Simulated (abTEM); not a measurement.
# Diffracted beams against thickness: CsCaH₃ along [001]

CsCaH₃ in the cubic space group Pm3̄m, with a = 4.637 Å. A parallel beam of 200 keV electrons enters along [001]; the intensities behind ever thicker crystals come from a multislice simulation (abTEM), averaged over 3 snapshots of vibrating atoms. Each diffracted beam stands for itself alone; its equivalents by symmetry are as strong.

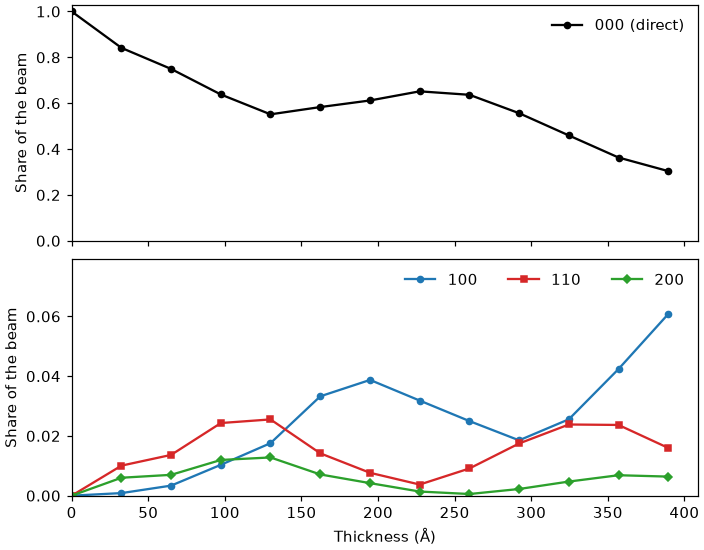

The direct beam falls to 55 % near 130 Å and is back at 65 % near 227 Å. This swing comes from repeated scattering: what leaves the direct beam returns to it further down. The strongest diffracted beam, 100, reaches 6.1 % at 390 Å. The run says nothing on whether this crystal structure is the stable one.

Run time: 25 s on 1 thread of AMD EPYC 7R13 (Zen 3), shared host (abTEM, diffraction pattern, CsCaH3).
